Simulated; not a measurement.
# ReS: magnetic states, part 3 of 3

The task, for ReS: relax the cell, then find which magnetic order is lowest, then follow the energy without spin against volume.

DFT r2SCAN, scalar-relativistic, plane waves, PAW.

## 6. Start: antiferromagnetic in the cell, signs +-

The input, input.yaml:

```yaml
crystal:
  lattice:
    - [3.6554562796, 0.0, 0.0]
    - [-1.8277281398, 3.1657180006, 0.0]
    - [0.0, 0.0, 5.185982961]
  atoms:
    - { symbol: Re, position: [0.0, 0.0, 0.0], spin: 2.0 }
    - { symbol: Re, position: [0.0, 0.0, 0.5], spin: -2.0 }
    - { symbol: S, position: [0.3333333333, 0.6666666667, 0.25] }
    - { symbol: S, position: [0.6666666667, 0.3333333333, 0.75] }
basis:
  ecutwfc: 500
kpoints:
  mp_grid: { grid: [12, 12, 8] }
hamiltonian:
  xc: r2scan
scf:
  occupations: { method: gaussian, width: 0.1 }
output:
  forces: true
  stress: true
  eigenvalues: true
  populations: true
  write_density: true
  write_potential: true
  elf: true
  volumetric_format: npy
magnetization:
  spin_polarized: true
```

The run is started by

```console
$ dft run input.yaml --threads 1 --pin off --max-ram 2560MiB --backend cpu --events-out ev --progress --plain --runs-dir out
```

What it wrote, shortened:

```text
Warning: RAYON_NUM_THREADS=1 ignored (pool sized by the plan → 1); use --threads N
[...]
Pseudopotentials: kind: paw
Pseudopotential: Re, paw, valence charge 15, recommended cutoff 500 eV (meta_gga), Re.paw
Pseudopotential: S, paw, valence charge 6, recommended cutoff 500 eV (meta_gga), S.paw
Functional definition: r2SCAN
[...]
Crystal: 4 atoms, lattice volume = 60.013 Å³
Basis set: ecut = 500 eV, 1543 PW (Γ), exchange–correlation on 108×108×160 points (64 copies of the dense FFT grid, shifted against one another)
[...]
WARN: the starting moments were not kept: the SCF closed with an absolute magnetisation of 1.1e-5 μB, where they sum to 4 μB in size (2 sites). That is at most 0.1 of that sum. Measured as dr2_m measures the in/out step, that magnetisation stands 1.3e-11 eV from none, at or under the [...]
  atom   2  Re     0.00000000     0.00000000     0.00000000
  atom   3  S      0.00000000    -0.00000000    -0.00001130
  atom   4  S     -0.00000000     0.00000000     0.00001130
[...]
--- Stress (GPa, compression-positive) ---
        0.000777      -0.000000       0.000000
       -0.000000       0.000777      -0.000000
        0.000000      -0.000000       0.002590
  P = ⅓ Tr σ = 0.0014 GPa (0.014 kbar)
--- Band table (eV; the first three rows and the last of 262) ---
[...]
--- Löwdin populations: 4 sites ---
  site symbol       q [e]    m [muB]
     0     Re     14.7868     0.0000
     1     Re     14.7868    -0.0000
     2      S      5.9930    -0.0000
     3      S      5.9930    -0.0000
  spilling = 0.010489 (of n_electrons = 42.000000)
```

Run time: 8.4 min. Hardware: 1 thread of AMD EPYC (Zen 3), shared host; peak memory 0.96 GiB.

Site by site:

```
atom  Löwdin electrons
 Re1             14.79
 Re2             14.79
  S3              5.99
  S4              5.99
```

The Löwdin counts miss 0.44 of the 42 electrons, which the atomic orbitals do not span, so they are no charges.

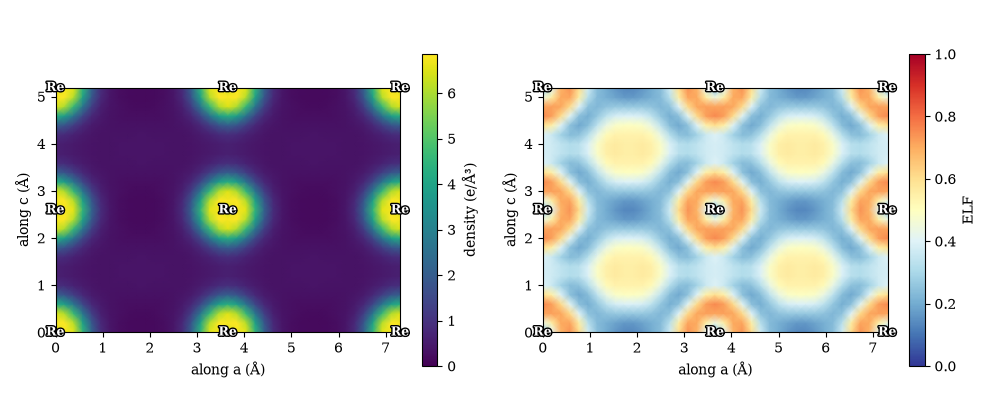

Density (left) and ELF (right) in a lattice plane of the grid's cell (edges 3.66 and 5.19 Å, at 0.000 of the third edge), which holds Re. Only atoms in the plane are labelled. Both are smooth fields of the valence electrons: close to the nuclei they are not physical.

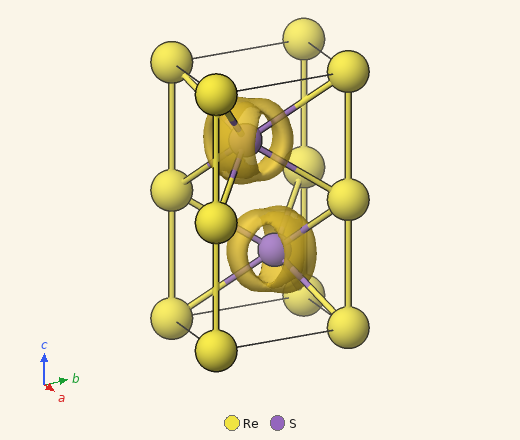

Surface of ELF = 0.80, drawn in one cell.

The highest ELF values outside the cores: 0.86 in the shell around S, 0.8 Å from S.

This run gives -5892.9414 eV/atom at zero smearing, pressure 0.00 GPa and no gap on the mesh. The moments have vanished. The log warns that the starting moments were lost.

## 7. Which state is lowest

All runs keep the base geometry. Signs run over the atoms with starting moments. Energies are extrapolated to zero smearing. Site moments are spin moments in atom-centred spheres that scale with the neighbour distance.

```csv
start,ends,energy above the lowest (meV/atom),site moments (μB),gap on the mesh (eV),pressure (GPa),CPU time
no spin,non-magnetic (imposed),0.00,none,metal,0.0,3.4 min
large parallel starting moments,non-magnetic,0.00,none over 0.05,metal,0.0,2.7 min
"antiferromagnetic in the cell, signs +-",non-magnetic,0.00,none over 0.05,metal,0.0,8.4 min
```

## 8. V/V0 = 1.06, start: no spin polarisation

The input, input.yaml:

```yaml
crystal:
  lattice:
    - [3.7271500945, 0.0, 0.0]
    - [-1.8635750473, 3.2278066655, 0.0]
    - [0.0, 0.0, 5.2876947239]
  atoms:
    - { symbol: Re, position: [0.0, 0.0, 0.0] }
    - { symbol: Re, position: [0.0, 0.0, 0.5] }
    - { symbol: S, position: [0.3333333333, 0.6666666667, 0.25] }
    - { symbol: S, position: [0.6666666667, 0.3333333333, 0.75] }
basis:
  ecutwfc: 500
kpoints:
  mp_grid: { grid: [12, 12, 8] }
hamiltonian:
  xc: r2scan
scf:
  occupations: { method: gaussian, width: 0.1 }
output:
  forces: true
  stress: true
  eigenvalues: true
  write_density: true
  write_potential: true
  elf: true
  volumetric_format: npy
```

The run is started by

```console
$ dft run input.yaml --threads 1 --pin off --max-ram 2560MiB --backend cpu --events-out ev --progress --plain --runs-dir out
```

What it wrote:

```text
Warning: RAYON_NUM_THREADS=1 ignored (pool sized by the plan → 1); use --threads N
[... 10 set-up lines as earlier in the session ...]
Crystal: 4 atoms, lattice volume = 63.614 Å³
Basis set: ecut = 500 eV, 1651 PW (Γ), exchange–correlation on 120×120×160 points (64 copies of the dense FFT grid, shifted against one another)
Bands: 26, of which v1, the nominal top of the filled ones, is band 21 counted from 1 (20 counted from 0)
[... 1 set-up line as earlier in the session ...]
Space group: P63/mmc (ITA 194), of the structure as read, at distance tolerance 4.0e-5 Å
k-points: 95 of 1152
[... 10 set-up lines as earlier in the session ...]
SCF iter   1: F=—  HF=-23571.492929 eV  |F-HF|=—  |Δ(HF+E_count)|=         —  Δρ=1.34e-2  dr2=6.39e-2  dr2_τ=1.76e-1  ethr=1.77e-3  ⟨swp⟩=5.5  Hψ=10725  notcnv=0
preconditioner: auto → Kerker (q_TF=auto, 2.546 Å⁻¹)  [metal: Δε(μ)=0.020 eV  Ē_g=7.832 eV  σ=0.100 eV  W_gap=0.11  n_scr=22 (ndim 8)  ℏωp=23.7 eV  f_vac=0.000  D(μ)=2.66/eV (n_scr^D=22)]
SCF iter   2: F=—  HF=-23571.626876 eV  |F-HF|=—  |Δ(HF+E_count)|=   1.34e-1  Δρ=8.76e-3  dr2=1.57e-2  dr2_τ=1.88e-3  ethr=1.52e-4  ⟨swp⟩=2.0  Hψ=4707  notcnv=0  defer=43
SCF iter   3: F=—  HF=-23571.635789 eV  |F-HF|=—  |Δ(HF+E_count)|=   8.91e-3  Δρ=2.43e-3  dr2=1.54e-3  dr2_τ=2.62e-4  ethr=3.73e-5  ⟨swp⟩=2.5  Hψ=4214  notcnv=0  defer=43
SCF iter   4: F=—  HF=-23571.636781 eV  |F-HF|=—  |Δ(HF+E_count)|=   9.93e-4  Δρ=3.20e-4  dr2=6.20e-5  dr2_τ=4.59e-6  ethr=3.66e-6  ⟨swp⟩=2.6  Hψ=4187  notcnv=0  defer=43
SCF iter   5: F=—  HF=-23571.636813 eV  |F-HF|=—  |Δ(HF+E_count)|=   3.11e-5  Δρ=8.07e-5  dr2=4.26e-6  dr2_τ=5.54e-7  ethr=1.48e-7  ⟨swp⟩=2.0  Hψ=3609  notcnv=0  defer=43
SCF iter   6: F=—  HF=-23571.636814 eV  |F-HF|=—  |Δ(HF+E_count)|=   1.46e-6  Δρ=1.96e-5  dr2=1.63e-7  dr2_τ=9.67e-9  ethr=1.01e-8  ⟨swp⟩=2.1  Hψ=3551  notcnv=0  defer=43
SCF iter   7: F=-23571.636814 eV  HF=-23571.636814 eV  |F-HF|=1.98e-9  |Δ(HF+E_count)|=   1.33e-7  Δρ=3.49e-6  dr2=7.79e-9  dr2_τ=9.70e-10  ethr=2.38e-10  ⟨swp⟩=10.6  Hψ=17101  notcnv=0
SCF 1 converged in 7 iterations: F = -23571.636814 eV  dr2 = 7.79e-9
SCF converged after 7 iterations
Free energy (F): -23571.636814 eV
Harris-Foulkes:  -23571.636814 eV  (|F-HF|=1.98e-9)
Internal energy: -23571.623018 eV  (E = F + TS)
E sigma→0 (E₀):  -23571.629916 eV
Entropy (-TS):   -0.013796 eV (-3.449 meV/atom)
Fermi energy:    16.362255 eV
--- Per-component energies (eV) ---
  E_band       = -320.123579
  E_kinetic    = 1298.679028
  E_local      = -2484.803799  (includes V_loc(G=0)·N_el)
  E_nonlocal   = 161.284639
  E_hartree    = 911.093881
  E_xc         = -954.005506
  E_vxc        = -866.018914  (∫ρ·V_xc dr)
  E_paw        = -18599.494336  (= ΣΔE_a)
  E_vpaw       = -295.435599  (= ΣTr[D̂ρ^β])
  E_aug_tail   = -0.000072  (compensation charges beyond the density's cutoff)
  E_vtau       = 43.985820  (kinetic-family band-sum trace: ∫τ·v_τ [+ j·A + Jᵃ·Aᵃ] dr)
  E_ewald      = -3903.215579
  E_core_change = -1.161275  (= ΣΔE_core)
  E_smearing   = -0.013796  (= −TS)
  E_closure    = 0.000000  (closes the sum)
  Σ components = -23571.636814   (vs F -23571.636814, Δ=0.00e0)
--- Forces (eV/Å), atoms counted from 1 ---
  atom   1  Re    -0.00000000    -0.00000000     0.00000000
  atom   2  Re     0.00000000    -0.00000000     0.00000000
  atom   3  S      0.00000000    -0.00000000     0.00000000
  atom   4  S     -0.00000000     0.00000000    -0.00000000
  max |Σ_I F_I| component: 2.31e-18 eV/Å
--- Stress (GPa, compression-positive) ---
       -9.756997      -0.000000      -0.000000
       -0.000000      -9.756997       0.000000
       -0.000000       0.000000     -14.372797
  P = ⅓ Tr σ = -11.2956 GPa (-112.956 kbar)
--- Band table (eV; the first three rows and the last of 95) ---
  k-point 0: bands = ["-65.7628", "-65.6886", "-27.7583", "-27.0416", "-27.0416", "-26.9243", "-26.9243", "-26.7313", "-0.8199", "1.6527", "7.5730", "9.0235", "9.0235", "10.9675", "12.8508", "12.8508", "12.9697", "12.9697", "13.8710", "14.3112", "14.3112", "17.6202", "17.6202", "18.7609", "19.0507", "21.0740"]
  k-point 1: bands = ["-65.7600", "-65.6914", "-27.7213", "-27.0372", "-27.0372", "-26.9288", "-26.9288", "-26.7727", "-0.7487", "1.5115", "7.7921", "9.1037", "9.1037", "11.1172", "12.3981", "12.3981", "13.0641", "13.0641", "13.5894", "14.7437", "14.7437", "17.3997", "17.3997", "18.4055", "19.4120", "20.9638"]
  k-point 2: bands = ["-65.7520", "-65.6995", "-27.6152", "-27.0246", "-27.0246", "-26.9416", "-26.9416", "-26.8896", "-0.5409", "1.1489", "8.3842", "9.3415", "9.3415", "11.3878", "11.6369", "11.6369", "13.1115", "13.3429", "13.3429", "15.2237", "15.2237", "17.1757", "17.1757", "17.3660", "20.2758", "20.3914"]
  k-point 94: bands = ["-65.7246", "-65.7246", "-27.2516", "-27.2516", "-27.0166", "-27.0166", "-27.0140", "-27.0140", "1.0064", "1.0064", "8.7913", "8.7913", "9.2573", "9.2573", "10.5390", "10.5390", "14.7150", "14.7150", "14.7970", "14.7970", "16.5730", "16.5730", "17.1101", "17.1101", "20.4642", "20.4642"]
```

It took 44 s on 1 thread of AMD EPYC (Zen 3), shared host; peak memory 0.6 GiB.

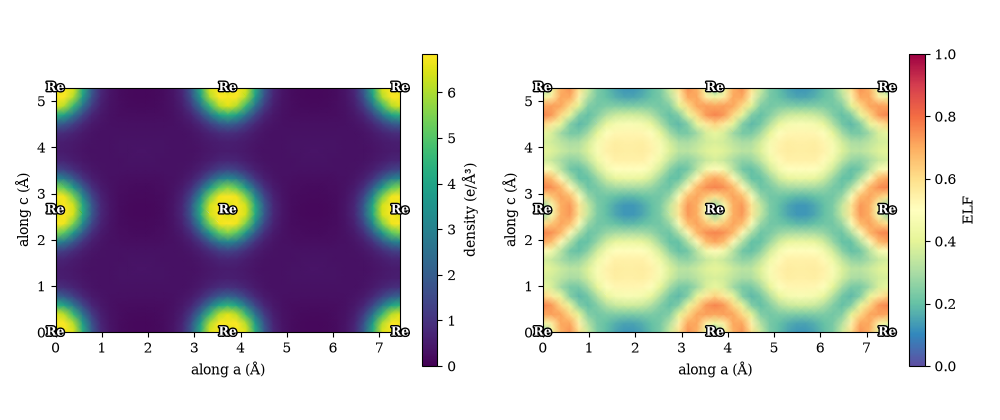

Density (left) and ELF (right) in a lattice plane of the grid's cell (edges 3.73 and 5.29 Å, at 0.000 of the third edge), which holds Re. Only atoms in the plane are labelled. Both are smooth fields of the valence electrons: close to the nuclei they are not physical.

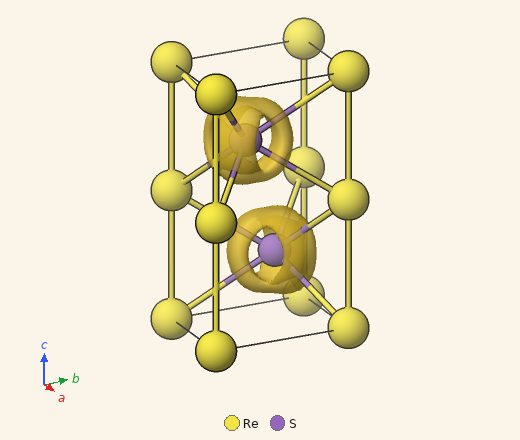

Surface of ELF = 0.80, drawn in one cell.

Maxima of ELF outside the ion cores: 0.86 on the S–Re line, 0.8 Å from S; 0.86 in the shell around S, 0.8 Å from S.

This run gives -5892.9075 eV/atom at zero smearing, pressure -11.30 GPa and no gap on the mesh.

## 9. V/V0 = 1.12, start: no spin polarisation

input.yaml, as its differences from that of step 8:

```diff
@@ -2,5 +2,5 @@
   lattice:
-    - [3.7271500945, 0.0, 0.0]
-    - [-1.8635750473, 3.2278066655, 0.0]
-    - [0.0, 0.0, 5.2876947239]
+    - [3.7961870343, 0.0, 0.0]
+    - [-1.8980935172, 3.2875944092, 0.0]
+    - [0.0, 0.0, 5.3856371874]
   atoms:
@@ -22,5 +22 @@
   eigenvalues: true
-  write_density: true
-  write_potential: true
-  elf: true
-  volumetric_format: npy
```

The run is started by

```console
$ dft run input.yaml --threads 1 --pin off --max-ram 2560MiB --backend cpu --events-out ev --progress --plain --runs-dir out
```

What it wrote, shortened:

```text
Warning: RAYON_NUM_THREADS=1 ignored (pool sized by the plan → 1); use --threads N
[...]
[... 4 set-up lines as earlier in the session ...]
[...]
Crystal: 4 atoms, lattice volume = 67.214 Å³
[...]
  atom   1  Re     0.00000000     0.00000000    -0.00000000
  atom   2  Re     0.00000000    -0.00000000     0.00000000
  atom   3  S      0.00000000    -0.00000000     0.00000000
  atom   4  S     -0.00000000     0.00000000    -0.00000000
[...]
--- Stress (GPa, compression-positive) ---
      -16.548141       0.000000      -0.000000
        0.000000     -16.548141      -0.000000
       -0.000000       0.000000     -24.522697
  P = ⅓ Tr σ = -19.2063 GPa (-192.063 kbar)
--- Band table (eV; the first three rows and the last of 95) ---
[... band rows left out ...]
[...]
```

It took 35 s on 1 thread of AMD EPYC (Zen 3), shared host; peak memory 0.62 GiB.

Read-out: -5892.8202 eV/atom at zero smearing, pressure -19.21 GPa and no gap on the mesh.

## 10. V/V0 = 1.2, start: no spin polarisation

input.yaml, as its differences from that of step 9:

```diff
@@ -2,5 +2,5 @@
   lattice:
-    - [3.7961870343, 0.0, 0.0]
-    - [-1.8980935172, 3.2875944092, 0.0]
-    - [0.0, 0.0, 5.3856371874]
+    - [3.8845019398, 0.0, 0.0]
+    - [-1.9422509699, 3.3640773609, 0.0]
+    - [0.0, 0.0, 5.5109292331]
   atoms:
```

The run is started by

```console
$ dft run input.yaml --threads 1 --pin off --max-ram 2560MiB --backend cpu --events-out ev --progress --plain --runs-dir out
```

What it wrote, shortened:

```text
Warning: RAYON_NUM_THREADS=1 ignored (pool sized by the plan → 1); use --threads N
[...]
[... 4 set-up lines as earlier in the session ...]
[...]
Crystal: 4 atoms, lattice volume = 72.016 Å³
[...]
  atom   1  Re     0.00000000     0.00000000    -0.00000000
  atom   2  Re     0.00000000    -0.00000000     0.00000000
  atom   3  S     -0.00000000     0.00000000     0.00000000
  atom   4  S      0.00000000    -0.00000000    -0.00000000
[...]
--- Stress (GPa, compression-positive) ---
      -22.405576      -0.000000      -0.000000
        0.000000     -22.405576      -0.000000
       -0.000000      -0.000000     -33.404436
  P = ⅓ Tr σ = -26.0719 GPa (-260.719 kbar)
--- Band table (eV; the first three rows and the last of 95) ---
[... band rows left out ...]
[...]
```

Wall time 39 s (1 thread of AMD EPYC (Zen 3), shared host); peak memory 0.64 GiB.

Result: -5892.6479 eV/atom at zero smearing, pressure -26.07 GPa and no gap on the mesh.

## 11. V/V0 = 1.3, start: no spin polarisation

input.yaml, as its differences from that of step 10:

```diff
@@ -2,5 +2,5 @@
   lattice:
-    - [3.8845019398, 0.0, 0.0]
-    - [-1.9422509699, 3.3640773609, 0.0]
-    - [0.0, 0.0, 5.5109292331]
+    - [3.9895389679, 0.0, 0.0]
+    - [-1.994769484, 3.4550420956, 0.0]
+    - [0.0, 0.0, 5.6599448953]
   atoms:
```

The run is started by

```console
$ dft run input.yaml --threads 1 --pin off --max-ram 2560MiB --backend cpu --events-out ev --progress --plain --runs-dir out
```

What it wrote, shortened:

```text
Warning: RAYON_NUM_THREADS=1 ignored (pool sized by the plan → 1); use --threads N
[...]
[... 4 set-up lines as earlier in the session ...]
[...]
Crystal: 4 atoms, lattice volume = 78.017 Å³
[...]
  atom   1  Re     0.00000000    -0.00000000    -0.00000000
  atom   2  Re     0.00000000     0.00000000     0.00000000
  atom   3  S     -0.00000000    -0.00000000     0.00000000
  atom   4  S      0.00000000     0.00000000    -0.00000000
[...]
--- Stress (GPa, compression-positive) ---
      -26.350151      -0.000000      -0.000000
       -0.000000     -26.350151      -0.000000
       -0.000000      -0.000000     -39.534903
  P = ⅓ Tr σ = -30.7451 GPa (-307.451 kbar)
--- Band table (eV; the first three rows and the last of 95) ---
[... band rows left out ...]
[...]
```

Run time: 47 s. Hardware: 1 thread of AMD EPYC (Zen 3), shared host; peak memory 0.66 GiB.

Read-out: -5892.3787 eV/atom at zero smearing, pressure -30.75 GPa and no gap on the mesh.

## 12. What the volume changes

The cell is scaled evenly at fixed fractional positions; V0 is the volume of the base cell. Start: no spin polarisation.

| V/V0 | energy above the lowest (meV/atom) | pressure (GPa) |
| --- | --- | --- |
| 1.06 | 0.00 | -11.3 |
| 1.12 | 87.3 | -19.2 |
| 1.20 | 260 | -26.1 |
| 1.30 | 529 | -30.7 |

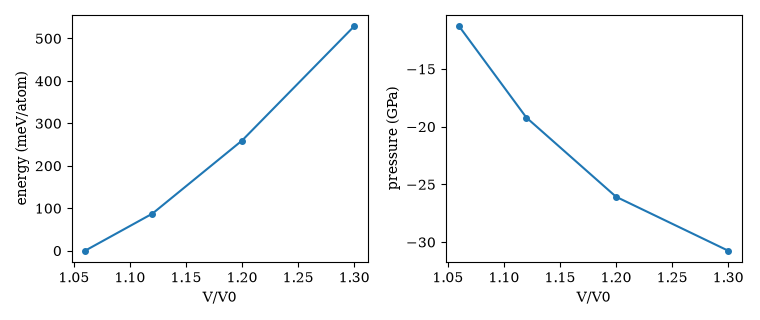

Energy above the lowest point and pressure against volume.

## 13. Outcome

What follows sums up all 3 parts. Changes of volume or cell count from the first structure of part 1.

```
                                                               quantity                                                                       value
                                                           relaxed cell  a = 3.655 Å, b = 3.655 Å, c = 5.186 Å, α = 90.00°, β = 90.00°, γ = 120.00°
                                                   space group (0.01 Å)                                                          P6_3/mmc (No. 194)
                                                                 volume                                                               15.00 Å³/atom
formation energy (elements from runs with the same settings, not shown)                                                               +0.37 eV/atom
                                                         magnetic state                                   non-magnetic from all starts in the table
                             lowest point, start “no spin polarisation”                                                                 V/V0 = 1.06
```

The cell grew by 16.6 % in volume on relaxing. The shape changed too: the edges of the input's cell moved by +8.4, +8.4, -0.8 %. No start in the table keeps a moment. For the start “no spin polarisation” the lowest point lies at V/V0 = 1.06, the smallest volume tried; all points are expanded cells, and the minimum lies below them. Spin-orbit coupling is left out for Re.
